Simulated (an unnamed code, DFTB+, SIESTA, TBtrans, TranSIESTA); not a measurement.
# CO in line between two C chains (relaxed at zero bias, lead layers held): electron transport, part 4 of 7

A study of how the conductance of CO in line between two C chains (relaxed at zero bias, lead layers held) changes with the level of theory. The current runs along the third cell vector; the first and last atoms are layers of the leads.

SIESTA 5.4.2, the unnamed code, TranSIESTA 5.4.2, TBtrans 5.4.2 and DFTB+ 25.1 with libNEGF; PBE, numerical atomic orbitals (DZP), PseudoDojo norm-conserving files converted to PSML; other levels are named step by step (the session's first sound run).

So far, transmission at the Fermi level: step 3 (the same cell by plane waves, PBE) 1.19; step 6 (TBtrans, PBE PseudoDojo norm-conserving, case PBE, DZP) 1.19. Also open channels of the lead: step 6 2.00.

## Step 7: The open system under bias, bias 0.5 V

This step: PBE, numerical atomic orbitals (DZP), PseudoDojo norm-conserving files converted to PSML; open system by non-equilibrium Green functions (TranSIESTA 5.4.2).

The lower lead's level is set to +0.25 eV and the upper one's to -0.25 eV. The run starts from the density of the voltage before, since a large jump in bias often fails to converge.

DEV.fdf

```
SystemLabel DEV
NumberOfAtoms 18
NumberOfSpecies 2
%block ChemicalSpeciesLabel
  1 6 C
  2 8 O
%endblock ChemicalSpeciesLabel
LatticeConstant 1.0 Ang
%block LatticeVectors
  9.000000 0.000000 0.000000
  0.000000 9.000000 0.000000
  0.000000 0.000000 22.809900
%endblock LatticeVectors
AtomicCoordinatesFormat Ang
%block AtomicCoordinatesAndAtomicSpecies
  4.500000 4.500000 0.640000 1
  4.500000 4.500000 1.920000 1
  4.500000 4.500000 3.200000 1
  4.500000 4.500000 4.480000 1
  4.500000 4.500000 5.760000 1
  4.500000 4.500000 7.040000 1
  4.500000 4.500000 8.291822 1
  4.500000 4.500000 9.580200 1
  4.500000 4.500000 10.815289 1
  4.500000 4.500000 12.031607 2
  4.500000 4.500000 13.247772 1
  4.500000 4.500000 14.483632 1
  4.500000 4.500000 15.769900 1
  4.500000 4.500000 17.049900 1
  4.500000 4.500000 18.329900 1
  4.500000 4.500000 19.609900 1
  4.500000 4.500000 20.889900 1
  4.500000 4.500000 22.169900 1
%endblock AtomicCoordinatesAndAtomicSpecies
XC.Functional GGA
XC.Authors PBE
PAO.BasisSize DZP
PAO.EnergyShift 0.01 Ry
PAO.SplitNorm 0.15
Mesh.Cutoff 300 Ry
ElectronicTemperature 300 K
Spin non-polarized
MaxSCFIterations 120
SCF.MustConverge true
SCF.DM.Tolerance 0.002
SCF.H.Tolerance 0.03 eV
TS.SCF.DM.Tolerance 0.0001
TS.SCF.H.Tolerance 3.675e-04 Ry
SCF.Mixer.Method Pulay
SCF.Mixer.Weight 0.1
SCF.Mixer.History 4
WriteMullikenPop 1
%block kgrid.MonkhorstPack
  1 0 0 0.0
  0 1 0 0.0
  0 0 7 0.0
%endblock kgrid.MonkhorstPack
%block TS.Elecs
  Left
  Right
%endblock TS.Elecs
%block TS.Elec.Left
  HS ELEC.TSHS
  DM-init bulk
  chemical-potential Left
  semi-inf-direction -A3
  electrode-position 1
  bulk true
  Eta 0.0001 eV
  Out-of-core true
  tbt.Out-of-core false
%endblock TS.Elec.Left
%block TS.Elec.Right
  HS ELEC.TSHS
  DM-init bulk
  chemical-potential Right
  semi-inf-direction +A3
  electrode-position end -1
  bulk true
  Eta 0.0001 eV
  Out-of-core true
  tbt.Out-of-core false
%endblock TS.Elec.Right
%block TS.ChemPots
  Left
  Right
%endblock TS.ChemPots
%block TS.ChemPot.Left
  mu V/2
  contour.eq
    begin
      C-Left
      T-Left
    end
%endblock TS.ChemPot.Left
%block TS.Contour.C-Left
  part circle
  from -40.0 eV + V/2 to -10 kT + V/2
  points 25
  method g-legendre
%endblock TS.Contour.C-Left
%block TS.Contour.T-Left
  part tail
  from prev to inf
  points 10
  method g-fermi
%endblock TS.Contour.T-Left
%block TS.ChemPot.Right
  mu -V/2
  contour.eq
    begin
      C-Right
      T-Right
    end
%endblock TS.ChemPot.Right
%block TS.Contour.C-Right
  part circle
  from -40.0 eV - V/2 to -10 kT - V/2
  points 25
  method g-legendre
%endblock TS.Contour.C-Right
%block TS.Contour.T-Right
  part tail
  from prev to inf
  points 10
  method g-fermi
%endblock TS.Contour.T-Right
TS.Elecs.Neglect.Principal true
TS.Contours.Eq.Pole 2.5 eV
%block TS.Contours.nEq
  neq
%endblock TS.Contours.nEq
%block TS.Contour.nEq.neq
  part line
  from -|V|/2 - 5 kT to |V|/2 + 5 kT
  delta 0.02 eV
  method mid-rule
%endblock TS.Contour.nEq.neq
SaveElectrostaticPotential true
DM.UseSaveDM true
SolutionMethod transiesta
TS.Voltage 0.5 eV
TS.SCF.dQ.Converge false
TS.Contours.nEq.Eta 0.005 eV
```

On the command line:

```console
OMP_NUM_THREADS=1 mpirun -n 2 siesta DEV.fdf > dzp.scf0.5.out
```

The log of the run:

```text
[set-up: chosen lines alone; mixer, timer, moment and ruler lines and repeats of a warning are left out throughout]
                           *  WELCOME TO SIESTA  *
reinit: Reading from file DEV.fdf
reinit: System Label: DEV
# WARNING: This information might be incomplete!
siesta: System type = chain
initatomlists: Number of atoms, orbitals, and projectors:     18   234   149
redata: Spin configuration                          = none
redata: Mesh Cutoff                                 =   300.0000 Ry
redata: Max. number of SCF Iter                     =      120
Total number of electrons:    74.000000
siesta: k-grid: Number of k-points = 4
ts: Voltage                                         =    0.5000 Volts
ts: Electronic temperature                          =  300.000000 K
ts: Solution method                                 =    BTD
ts:           >> Electrodes <<
ts: >> Left
ts:   Semi-infinite direction for electrode         = negative wrt. E3
ts:   Chemical shift                                =    0.250000 eV
ts:   Electronic temperature                        =  300.000000 K
ts:   Bulk H, S in electrode region                 =    T
ts: >> Right
ts:   Semi-infinite direction for electrode         = positive wrt. E3
ts:   Chemical shift                                =   -0.250000 eV
ts:   Electronic temperature                        =  300.000000 K
ts:   Bulk H, S in electrode region                 =    T
ts:            >> Residual contour <<
ts:    Number of poles                              =   16
ts:    Number of poles                              =   16
ts:          >> Equilibrium contour <<
ts:         >> non-Equilibrium contour <<
 Left principal cell is perfect!
 Right principal cell is perfect!
Attempting to read DM, EDM from TSDE file... Succeeded...
                     *  WELCOME TO TRANSIESTA  *
InitMesh: MESH = 96 x 96 x 240 = 2211840
InitMesh: Mesh cutoff (required, used) =   300.000   305.969 Ry
[...]
transiesta: Charge distribution, target =     74.00000
Total charge                  [Q]  :     73.93003
Device                        [D]  :     24.22346
Left                          [E1] :    22.36501
Left                 / device [C1] :     1.71162
Right                         [E2] :    22.36501
Right                / device [C2] :     1.62994
Other                         [O]  :      1.63499
Excess charge                [dQ]  : -6.99694E-02
ts-q:         D        E1        C1        E2        C2         dQ
ts-q:    24.274    22.365     1.780    22.365     1.479 -0.102E+00
[...]
iscf     Eharris(eV)        E_KS(eV)     FreeEng(eV)     dDmax    Ef(eV) dHmax(eV)
ts-scf:    1    -4428.027342    -4432.118078    -4432.118078  0.316586 -4.791491  5.257319
ts-q:    24.328    22.365     0.608    22.365     1.682 -0.102E+01
ts-scf:    2    -4359.167996    -4406.588406    -4406.588406  1.637353 -4.791491 19.821084
ts-q:    24.714    22.365     1.776    22.365     1.680  0.535E+00
ts-scf:    3    -4463.479603    -4443.481044    -4443.481044  1.634609 -4.791491  4.436032
ts-q:    24.416    22.365     1.757    22.365     1.658  0.196E+00
ts-scf:    4    -4433.783114    -4438.748943    -4438.748943  0.292919 -4.791491  2.471139
ts-q:    24.271    22.365     1.732    22.365     1.640  0.782E-02
ts-scf:    5    -4432.789366    -4435.824134    -4435.824134  0.103009 -4.791491  0.950858
ts-q:    24.233    22.365     1.714    22.365     1.641 -0.461E-01
ts-scf:    6    -4434.090547    -4434.970714    -4434.970714  0.045895 -4.791491  0.246562
ts-q:    24.221    22.365     1.712    22.365     1.639 -0.637E-01
ts-scf:    7    -4434.377674    -4434.676900    -4434.676900  0.009798 -4.791491  0.094010
ts-q:    24.221    22.365     1.714    22.365     1.637 -0.627E-01
ts-scf:    8    -4434.699151    -4434.688541    -4434.688541  0.003490 -4.791491  0.054958
ts-q:    24.218    22.365     1.713    22.365     1.636 -0.678E-01
ts-scf:    9    -4434.523290    -4434.606487    -4434.606487  0.002725 -4.791491  0.012969
ts-q:    24.218    22.365     1.713    22.365     1.636 -0.677E-01
ts-scf:   10    -4434.616831    -4434.611666    -4434.611666  0.000558 -4.791491  0.007870
ts-q:    24.218    22.365     1.713    22.365     1.636 -0.681E-01
ts-scf:   11    -4434.608545    -4434.610167    -4434.610167  0.000709 -4.791491  0.004079
ts-q:    24.218    22.365     1.713    22.365     1.636 -0.683E-01
ts-scf:   12    -4434.606491    -4434.608341    -4434.608341  0.000274 -4.791491  0.001366
ts-q:    24.218    22.365     1.713    22.365     1.636 -0.684E-01
ts-scf:   13    -4434.607277    -4434.607824    -4434.607824  0.000109 -4.791491  0.000992
ts-q:    24.218    22.365     1.713    22.365     1.636 -0.683E-01
ts-scf:   14    -4434.610661    -4434.609225    -4434.609225  0.000089 -4.791491  0.001149
SCF Convergence by DM+H criterion
max |DM_out - DM_in|         :     0.0000891372
max |H_out - H_in|      (eV) :     0.0011492931
     Q(TS) - Q(dev)          :    -0.0682726142
SCF cycle converged after 14 iterations
[...]
siesta: E_KS(eV) =            -3206.2092
[...]
Max    1.152938    constrained
[...]
Max    1.001933    constrained
[...]
transiesta: Charge distribution, target =     74.00000
Total charge                  [Q]  :     73.93173
Device                        [D]  :     24.21765
Left                          [E1] :    22.36501
Left                 / device [C1] :     1.71280
Right                         [E2] :    22.36501
Right                / device [C2] :     1.63626
Other                         [O]  :      1.63499
Excess charge                [dQ]  : -6.82726E-02
[...]
siesta: Final energy (eV):
siesta:  Band Struct. =   -1030.643579
siesta:       Kinetic =    2184.284829
siesta:       Hartree =    4207.094014
siesta:         Edftu =       0.000000
siesta:       Eso     =       0.000000
siesta:    Ext. field =       0.000000
siesta:         Exch. =   -1000.461833
siesta:         Corr. =     -88.311648
siesta:     Bulk bias =       0.000000
siesta:   Exch.-corr. =   -1088.773481
siesta:  Ion-electron =  -10440.516782
siesta:       Ion-ion =    1931.702205
siesta:       Ekinion =       0.000000
siesta: D3 dispersion =       0.000000
siesta:         Total =   -3206.209216
ts:         E-dN  =       0.524576
ts:     Band Stru =    -431.801531
ts:       Kinetic =     893.938481
ts:      Ion-elec =  -10378.570443
ts:         Total =   -4434.609225
siesta:         Fermi =      -4.791491
siesta: Atomic forces (eV/Ang):
siesta:      1    0.000000   -0.000000   -0.463755
siesta:      2    0.000000    0.000000   -0.007272
siesta:      3    0.000000    0.000000    0.033003
siesta:      4   -0.000000    0.000000   -0.001578
siesta:      5   -0.000000    0.000000   -0.416604
siesta:      6   -0.000000   -0.000000    0.310555
siesta:      7   -0.000000    0.000000   -1.001933
siesta:      8   -0.000000    0.000000    0.483176
siesta:      9   -0.000000    0.000000   -0.572403
siesta:     10    0.000000   -0.000000    0.412103
siesta:     11   -0.000000   -0.000000    0.098517
siesta:     12    0.000000    0.000000    0.072060
siesta:     13    0.000000   -0.000000    1.152938
siesta:     14    0.000000    0.000000    0.359438
siesta:     15    0.000000   -0.000000    0.019751
siesta:     16   -0.000000    0.000000   -0.024338
siesta:     17   -0.000000    0.000000   -0.069304
siesta:     18   -0.000000   -0.000000   -0.511729
siesta: ----------------------------------------
siesta:    Tot   -0.000000    0.000000   -0.127374
[...]
WARNING: BASIS_ENTHALPY and BASIS_HARRIS_ENTHALPY files are deprecated. They will be removed in future releases.
[...]
Mulliken Atomic Populations:
Atom #   charge [q] valence [e]  Species
     1    -0.000000    4.000000  C
     2     0.000000    4.000000  C
     3    -0.000002    4.000002  C
     4    -0.000205    4.000205  C
     5     0.002633    3.997367  C
     6    -0.041334    4.041334  C
     7    -0.049394    4.049394  C
     8    -0.048659    4.048659  C
     9    -0.175401    4.175401  C
    10     0.662818    5.337182  O
    11    -0.179099    4.179099  C
    12    -0.102449    4.102449  C
    13     0.011621    3.988379  C
    14    -0.011775    4.011775  C
    15    -0.000481    4.000481  C
    16    -0.000001    4.000001  C
    17    -0.000000    4.000000  C
    18     0.000000    4.000000  C
--------------------
 Total     0.068273
[...]
dhscf: Vacuum level (max, mean) =    0.142163   -0.312850 eV
[...]
Job completed
Job completed
```

Numbers from this step:

```yaml
excess_charge_of_the_open_region: -0.0683 e
```

Electrostatic, mean over the points within 1.5 Å of the atoms' projections. The potential energy less that at 0 V, bias 0.5 V by z:

| z (Å) | potential energy less that at 0 V, bias 0.5 V (eV) |
| --- | --- |
| 0 | 0.250 |
| 1 | 0.238 |
| 2 | 0.227 |
| 3 | 0.216 |
| 4 | 0.208 |
| 5 | 0.205 |
| 6 | 0.216 |
| 7 | 0.243 |
| 8 | 0.216 |
| 9 | 0.106 |
| 10 | 0.0668 |
| 11 | 0.0709 |
| 12 | -0.0104 |
| 13 | -0.0868 |
| 14 | -0.117 |
| 15 | -0.200 |
| 16 | -0.238 |
| 17 | -0.208 |
| 18 | -0.204 |
| 19 | -0.209 |
| 20 | -0.219 |
| 21 | -0.230 |
| 22 | -0.242 |

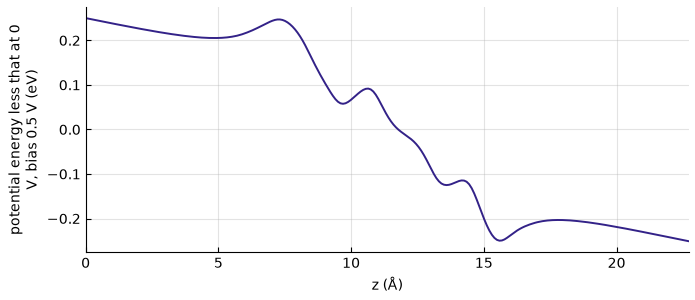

Potential energy less that at 0 V, bias 0.5 V, plotted against z.

The open region is not held to a fixed charge; it ends 0.068 electron under neutrality, which can shift levels. Over a third of the bias falls in the electrode layers or within 2 Å of them; a longer scattering region was not tried.

## Step 8: Transmission and current under bias, case PBE, DZP, bias 0.5 V

This step: PBE, numerical atomic orbitals (DZP), PseudoDojo norm-conserving files converted to PSML; open system by non-equilibrium Green functions (TBtrans 5.4.2).

The transmission is formed anew from the Hamiltonian under bias, and the current is its integral weighted by the difference of the leads' Fermi functions.

TBT.fdf

```
TS.Voltage 0.5 eV
%block TBT.k
  1 0 0 0.0
  0 1 0 0.0
  0 0 1 0.0
%endblock TBT.k
%block TBT.Contour.line
  from -2.0125 eV to 2.0125 eV
  delta 0.025 eV
  method mid-rule
%endblock TBT.Contour.line
TBT.T.Bulk true
TBT.DOS.Gf true
TBT.T.Eig 3
TBT.Elecs.Eta 0.0001 eV
TBT.DOS.A true
TBT.Current.Orb true
%include DEV.fdf
```

On the command line:

```console
OMP_NUM_THREADS=1 mpirun -n 2 tbtrans TBT.fdf > dzp.tbt0.5.out
```

The log of the run:

```text
[set-up: chosen lines alone; mixer, timer, moment and ruler lines and repeats of a warning are left out throughout]
                           *  WELCOME TO TBtrans  *
reinit: Reading from file TBT.fdf
reinit: System Label: DEV
tbt: Number of transport k-points = 1
tbt: Electronic temperature (reference)             =  300.0000 K
tbt: Voltage                                        =    0.5000 Volts
tbt:           >> Electrodes <<
tbt: >> Left
tbt:   Chemical shift                               =    0.250000 eV
tbt:   Electronic temperature                       =  300.000000 K
tbt:   Electrode self-energy imaginary Eta          =  0.1000E-03 eV
tbt: >> Right
tbt:   Chemical shift                               =   -0.250000 eV
tbt:   Electronic temperature                       =  300.000000 K
tbt:   Electrode self-energy imaginary Eta          =  0.1000E-03 eV
ts:              >> TBtrans contour <<
 Left principal cell is perfect!
 Right principal cell is perfect!
Region (6): [A]-device
  [ 7 -- 12 ]
  [ 1 -- 6 ]
  [ 7 -- 10 ]
  [ 13 -- 18 ]
  [ 9 -- 12 ]
Region (2): [TRI] device region
tbt: Estimated file size of DEV.TBT.nc: 3.682 MB
[...]
Currents (ensure entire Fermi function window):
Left -> Right, V [V] / I [A]: 0.500000     V / 0.231384E-04 A
Left -> Right, V [V] / P [W]: 0.500000     V / -.581429E-05 W
```

Hardware: 2 MPI ranks.

Numbers from this step:

```yaml
transmission_at_the_fermi_level: 1.194
current: 4.63e-5 A, both spins
```

One spin; bias 0.5 V. The transmission by energy, zero at the mean Fermi level:

| energy (eV) | transmission |
| --- | --- |
| -2.000 | 1.41 |
| -1.500 | 1.35 |
| -1.000 | 1.29 |
| -0.500 | 1.23 |
| 0.000 | 1.19 |
| 0.500 | 1.17 |
| 1.000 | 1.15 |
| 1.500 | 1.15 |
| 2.000 | 1.15 |

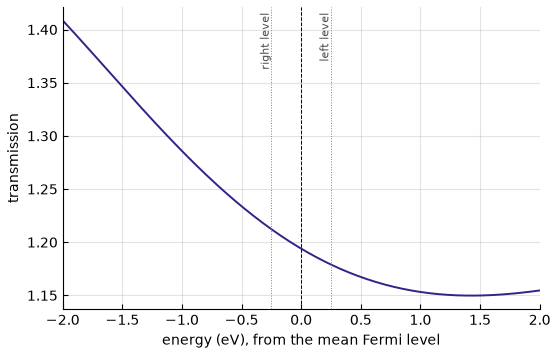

Transmission against energy.

The current is 46.3 μA for both spins, so I/V is 1.19 G0. TBtrans prints one spin, half of that. By hand: Landauer's sum over the window from -0.25 to 0.25 eV: T at five even points is 1.21, 1.20, 1.19, 1.19, 1.18, Simpson's rule gives a mean of 1.19, and I ≈ 77.48 µS × 1.19 × 0.5 V = 46.3 μA, with sharp Fermi edges.

## Step 9: The open system under bias, bias 1 V

This step: PBE, numerical atomic orbitals (DZP), PseudoDojo norm-conserving files converted to PSML; open system by non-equilibrium Green functions (TranSIESTA 5.4.2).

The bias moves on to 1 V from the last converged density.

Edit DEV.fdf of step 7 so:

```diff
@@ -141,3 +141,3 @@
 SolutionMethod transiesta
-TS.Voltage 0.5 eV
+TS.Voltage 1.0 eV
 TS.SCF.dQ.Converge false
```

On the command line:

```console
OMP_NUM_THREADS=1 mpirun -n 2 siesta DEV.fdf > dzp.scf1.out
```

The log of the run:

```text
[...]
initatomlists: Number of atoms, orbitals, and projectors:     18   234   149
siesta: k-grid: Number of k-points = 4
ts: Voltage                                         =    1.0000 Volts
Attempting to read DM, EDM from TSDE file... Succeeded...
InitMesh: MESH = 96 x 96 x 240 = 2211840
[...]
iscf     Eharris(eV)        E_KS(eV)     FreeEng(eV)     dDmax    Ef(eV) dHmax(eV)
[...]
ts-scf:   10    -4434.472228    -4434.469694    -4434.469694  0.000522 -4.791491  0.007753
ts-q:    24.216    22.365     1.711    22.365     1.640 -0.676E-01
[...]
ts-q:    24.216    22.365     1.711    22.365     1.640 -0.675E-01
ts-scf:   13    -4434.467980    -4434.465450    -4434.465450  0.000095 -4.791491  0.001101
[...]
SCF Convergence by DM+H criterion
max |DM_out - DM_in|         :     0.0000949930
max |H_out - H_in|      (eV) :     0.0011009398
     Q(TS) - Q(dev)          :    -0.0674699386
SCF cycle converged after 13 iterations
Total charge                  [Q]  :     73.93253
Excess charge                [dQ]  : -6.74699E-02
siesta:         Total =   -3206.065441
siesta:         Fermi =      -4.791491
dhscf: Vacuum level (max, mean) =    0.392164   -0.311064 eV
Job completed
```

Numbers from this step:

| Property | Result |
| --- | --- |
| excess charge of the open region | -0.0675 e |

Electrostatic, mean over the points within 1.5 Å of the atoms' projections. Potential energy less that at 0 V, bias 1 V against z:

```csv
z (Å),"potential energy less that at 0 V, bias 1 V (eV)"
0,0.5
1,0.476
2,0.453
3,0.432
4,0.416
5,0.410
6,0.431
7,0.484
8,0.426
9,0.209
10,0.127
11,0.138
12,-0.0239
13,-0.177
14,-0.242
15,-0.406
16,-0.477
17,-0.418
18,-0.408
19,-0.419
20,-0.438
21,-0.461
22,-0.485
```

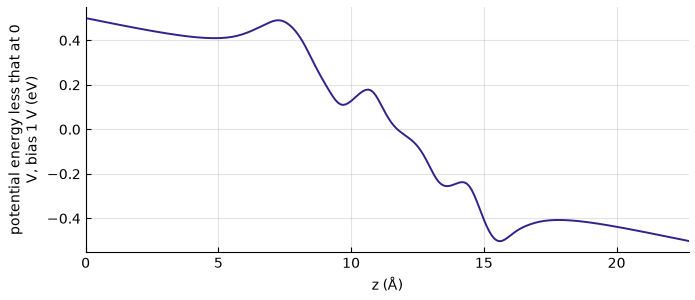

Potential energy less that at 0 V, bias 1 V against z.

The open region is not held to a fixed charge; it ends 0.068 electron under neutrality, which can shift levels. Over a third of the bias falls in the electrode layers or within 2 Å of them; a longer scattering region was not tried.

## Step 10: Transmission and current under bias, case PBE, DZP, bias 1 V

This step: PBE, numerical atomic orbitals (DZP), PseudoDojo norm-conserving files converted to PSML; open system by non-equilibrium Green functions (TBtrans 5.4.2).

Edit TBT.fdf of step 8 so:

```diff
@@ -1,2 +1,2 @@
-TS.Voltage 0.5 eV
+TS.Voltage 1.0 eV
 %block TBT.k
```

On the command line:

```console
OMP_NUM_THREADS=1 mpirun -n 2 tbtrans TBT.fdf > dzp.tbt1.out
```

The log of the run:

```text
[set-up: chosen lines alone; mixer, timer, moment and ruler lines and repeats of a warning are left out throughout]
                           *  WELCOME TO TBtrans  *
reinit: Reading from file TBT.fdf
reinit: System Label: DEV
tbt: Number of transport k-points = 1
tbt: Electronic temperature (reference)             =  300.0000 K
tbt: Voltage                                        =    1.0000 Volts
tbt:           >> Electrodes <<
tbt: >> Left
tbt:   Chemical shift                               =    0.500000 eV
tbt:   Electronic temperature                       =  300.000000 K
[...]
tbt:   Electronic temperature                       =  300.000000 K
tbt:   Electrode self-energy imaginary Eta          =  0.1000E-03 eV
ts:              >> TBtrans contour <<
 Left principal cell is perfect!
 Right principal cell is perfect!
Region (6): [A]-device
  [ 7 -- 12 ]
  [ 1 -- 6 ]
  [ 7 -- 10 ]
  [ 13 -- 18 ]
  [ 9 -- 12 ]
Region (2): [TRI] device region
tbt: Estimated file size of DEV.TBT.nc: 3.682 MB
[...]
Currents (ensure entire Fermi function window):
Left -> Right, V [V] / I [A]:  1.00000     V / 0.465187E-04 A
Left -> Right, V [V] / P [W]:  1.00000     V / -.235004E-04 W
```

One spin; bias 1 V. Transmission against energy, zero at the mean Fermi level:

| energy (eV) | transmission |
| --- | --- |
| -2.000 | 1.41 |
| -1.500 | 1.35 |
| -1.000 | 1.29 |
| -0.500 | 1.24 |
| 0.000 | 1.20 |
| 0.500 | 1.17 |
| 1.000 | 1.15 |
| 1.500 | 1.15 |
| 2.000 | 1.15 |

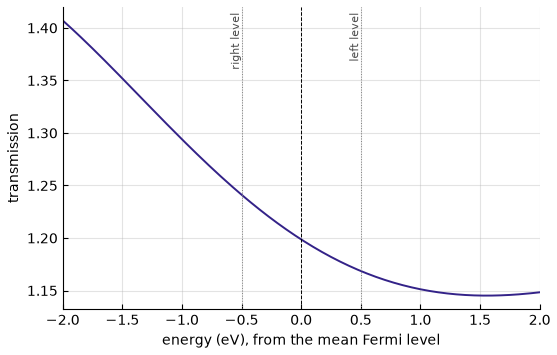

Transmission, plotted against energy.

The current is 93.0 μA for both spins, so I/V is 1.20 G0. TBtrans prints one spin, half of that.

(Part 4 of 7 ends here.)

[Logs are printed without paths, hosts, clocks, repeated set-up lines and the standing remarks that a program may print on its own settings, such as how far it seeks lower states.]

[Hosts, paths, dates, database ids (printed as entryN), source tags and the programs' standing remarks are cut or masked in the printed files.]

[The hand estimate by Mott's formula is printed only where it lies within 25 % of the full integral.]
